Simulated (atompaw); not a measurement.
**A PAW (atompaw) potential for Zr, from input to tests**

Task: generate the file, and judge it by its logarithmic derivatives, its ghosts and its cutoff.

Program: atompaw 4.2.0.5. Reference atom: PBEsol, scalar-relativistic, spherical and spin-unpolarised. All values are calculated.

**1. Settings**

Typed settings, in words:

* element: zirconium (Zr, Z = 40)
* type: PAW
* frozen core: [Kr]
* valence charge: 4
* reference configuration: 4d2 5s1.5 5p0.5
* partial waves: 5s (bound): rc 2.75 bohr; 5s channel at 1.55 Ry: rc 3.00 bohr; 5p (bound): rc 3.00 bohr; 5p channel at 3.05 Ry: rc 3.00 bohr; 4d (bound): rc 2.75 bohr; 4d channel at 2.25 Ry: rc 2.75 bohr
* local potential: vpsmatchnc scheme with l = 3 at -0.5 Ry, radius 2.95 bohr
* core correction: smooth core density matched at 1.65 bohr
* augmentation charge: sinc compensation charge, radius 2.25 bohr; PAW radius 3.00 bohr; waves and projectors: custom polynom2 7 10 vanderbiltortho

**2. The generation run**

Contents of Zr.input:

```
Zr 40
GGA-PBESOL scalarrelativistic loggrid 1500 logderivrange -2 5 176
5 5 4 0 0 0
5 0 1.5
5 1 0.5
4 2 2
0 0 0
c
c
c
c
v
c
c
c
v
c
v
2
3.00 2.25 2.95 1.65
y
1.55
n
y
3.05
n
y
2.25
n
custom polynom2 7 10 vanderbiltortho sinc
3 -0.5 vpsmatchnc
2.75
3.00
3.00
3.00
2.75
2.75
PWSCFOUT
UPFDX 0.0125d0 UPFXMIN -7.d0 UPFZMESH 40.d0
END
```

Run with:

```console
$ atompaw < Zr.input > Zr.log
```

The output, the file Zr (summary file):

```text
 Completed calculations for Zr (AE)

 Exchange-correlation type: GGA, Perdew-Burke-Ernzerhof modified (PBEsol)

 Radial integration grid is logarithmic 
 r0 =   2.1400192E-04 h =   8.5600766E-03   n =      1500 rmax =   8.0000000E+01

 Scalar relativistic calculation

 AEatom converged in  35 iterations
   nz     =  40.00
   delta  =       8.779068767439E-17

 All Electron Orbital energies:         
  n  l      occupancy      energy
  1  0      2.0000000E+00 -1.3093067E+03
  2  0      2.0000000E+00 -1.8146704E+02
  3  0      2.0000000E+00 -2.9757773E+01
  4  0      2.0000000E+00 -4.0490609E+00
  5  0      1.5000000E+00 -3.5578480E-01
  2  1      6.0000000E+00 -1.6186411E+02
  3  1      6.0000000E+00 -2.3373325E+01
  4  1      6.0000000E+00 -2.4299295E+00
  5  1      5.0000000E-01 -1.2979464E-01
  3  2      1.0000000E+01 -1.2886484E+01
  4  2      2.0000000E+00 -3.0516627E-01

 Total energy
   Total                    :    -7192.85420461405283

 ---
 Completed calculations for Zr (SC)

 Exchange-correlation type: GGA, Perdew-Burke-Ernzerhof modified (PBEsol)

 Radial integration grid is logarithmic 
 r0 =   2.1400192E-04 h =   8.5600766E-03   n =      1500 rmax =   8.0000000E+01

 Scalar relativistic calculation

 SCatom converged in   5 iterations
   nz     =  40.00
   delta  =       3.254760309371E-16

 Valence Electron Orbital energies:         
  n  l      occupancy      energy
   5  0      1.5000000E+00 -3.5578480E-01
   5  1      5.0000000E-01 -1.2979464E-01
   4  2      2.0000000E+00 -3.0516627E-01

 Total energy
   Total                    :    -7192.85420461533249
   Valence                  :     -226.31895183137385

 PAW parameters: 
       lmax =            2
         rc =    3.0145451773161365     
        irc =         1117
   rc_shape =    2.2532697358153855     
    rc_vloc =    2.9633713398897297     
    rc_core =    1.6556361887142532     
   Vloc: VPS match (norm-conservation) with l= 3;e=  -5.0000E-01
   Projector type: improved polynomial pseudization + Vanderbilt ortho.
   Sinc^2 compensation charge shape zeroed at   2.2533E+00

 Number of basis functions     6
 No.   n  nodes  l      Energy         Cp coeff         Occ
  1    5    4    0   -0.3557848E+00  0.3104198E+02  0.1500000E+01
  2  999    5    0    0.1550000E+01  0.4449461E-02  0.0000000E+00
  3    5    3    1   -0.1297946E+00  0.2690071E+02  0.5000000E+00
  4  999    4    1    0.3050000E+01  0.8733058E-01  0.0000000E+00
  5    4    1    2   -0.3051663E+00  0.9202241E+01  0.2000000E+01
  6  999    2    2    0.2250000E+01 -0.2061665E+01  0.0000000E+00

 Eigenvalues of overlap operator (in the basis of projectors):
    1        6.32342450E-04
    2        1.18010621E-01
    3        1.63830436E+00
    4        4.61467021E+01
    5        9.37799365E+01
    6        2.78128587E+04

 Orbital leakage outside PAW augmentation regions
   orb  is_core?  %out_of_sphere
   1 0    T           0.00
   2 0    T           0.00
   3 0    T           0.00
   4 0    T           0.13
   5 0    F          66.97
   2 1    T           0.00
   3 1    T           0.00
   4 1    T           0.71
   5 1    F          87.89
   3 2    T           0.00
   4 2    F          20.55

 Summary of PAW energies
   Total valence energy     :   -226.31895203125205
   Smooth energy            :     -2.69390379929534
   One center               :   -223.62504823195673
   Smooth kinetic           :      1.90608025762620
   Vloc energy              :     -0.20370106326982
   Smooth exch-corr         :    -10.94870747165240
   One-center xc            :   -212.63616886327642
```

Run time: 9.8 s. Hardware: 1 thread, shared host.

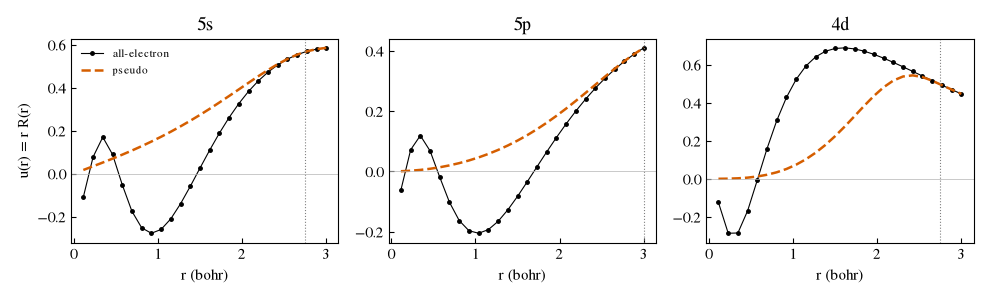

Bound waves of the atom and their pseudo partners (5s, 5p, 4d), with the matching radii dotted. The curves join 26 sampled radii, too few to resolve the innermost nodes.

**3. Logarithmic derivatives**

Taken from the files of the generation run. The phase is arctan(r·u′/u) with u = r·R, unwrapped, with energies in Ry. A pole is an energy at which the radial function vanishes at the test radius. The pseudo phase is shifted by a multiple of π to meet the all-electron one at the reference energy. Levels narrower than the energy grid can be missing from the poles. The last column is the largest difference on the grid between −1 and +1 Ry.

| channel | radius (bohr) | reference (Ry) | poles AE | poles PS | window around the reference with phases within 0.05 rad (Ry) | largest difference near zero (rad) |
| --- | --- | --- | --- | --- | --- | --- |
| s | 3.02 | -0.36 | 1.62 | 1.62 | below 3.6 | 0.001 |
| p | 3.02 | -0.13 | 2.61 | 1.77, 2.62 | below 1.6 | 0.046 |
| d | 3.02 | -0.31 | 0.09, 4.49 | 0.09, 4.73 | the whole range | 0.007 |

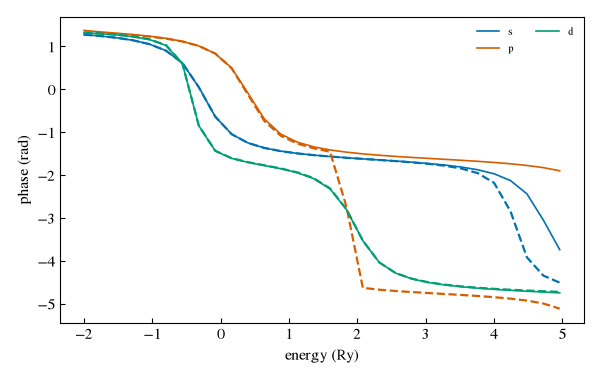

All-electron (solid) and pseudo (dashed) phases against energy.

**4. Plane-wave convergence, by spherical Bessel functions**

A separate test, outside the generator: the pseudo-atom's Hamiltonian at the reference potential is diagonalised in spherical Bessel functions j_l(qr) that vanish at 20 bohr, with q² up to the cutoff.

All-electron valence levels (Ry): 5s -0.3558, 5p -0.1298, 4d -0.3052. The lowest levels of each channel (Ry) by cutoff; the last column sums, over occupied levels, occupation times the distance from the level at 400 Ry. A positive value at high cutoff is not a bound level.

```tsv
cutoff (Ry)	s #1	s #2	p #1	d #1	f #1	Σ f·Δε (mRy)
8	-0.4998	-0.3542	-0.1296	-0.2632	0.0892	86.5
12	-2.2618	-0.3556	-0.1297	-0.2954	0.0892	19.8
15	-2.7079	-0.3556	-0.1298	-0.3006	0.0892	9.3
18	-3.0293	-0.3557	-0.1298	-0.3013	0.0892	7.7
30	-3.1926	-0.3558	-0.1298	-0.3042	0.0892	1.9
40	-3.2099	-0.3558	-0.1298	-0.3048	0.0892	0.7
50	-3.2111	-0.3558	-0.1298	-0.3049	0.0892	0.5
400	-3.2112	-0.3558	-0.1298	-0.3052	0.0892	0.0
```

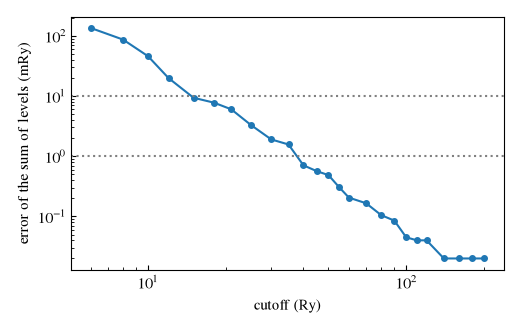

Occupation-weighted error of the valence levels against the cutoff; the dotted lines mark 10 and 1 mRy.

The sum stays within 10 mRy from 15 Ry and within 1 mRy from 40 Ry. The sum leaves out empty levels, which can need more. Ghost test: ghost state, bound below the all-electron valence or empty levels of the same l: s at -43.7 eV.

**5. Outcome**

```
                                                quantity                      value
               cutoffs for 10 and 1 mRy, occupied levels            15 Ry and 40 Ry
                                            bound ghosts             s at -43.69 eV
largest phase difference near zero energy, channels read                  0.046 rad
         lowest eigenvalue of the overlap (Bessel basis)                  0.382 (s)
        share of valence orbitals outside the PAW sphere  5s 67 %, 5p 88 %, 4d 21 %
                                                UPF file                    written
```

It has a bound ghost (s), a state that the atom doesn't have, and that rules the file out. The potential is soft on the atom at that tolerance: the looser tolerance needs 15 Ry. The tighter tolerance needs 40 Ry, and converged work needs a cutoff nearer that. The slowest occupied level is 4d: taken alone it needs 30 Ry to come within 1 mRy, against 10 Ry for 5s. Of the channels read, p scatters worst near zero energy, by up to 0.05 rad. The pseudo curves have a pole with no partner nearby in the atom's: p at 1.77 Ry. At positive energy that is a spurious or a displaced resonance. These are tests on the free atom; a crystal test is still owed.
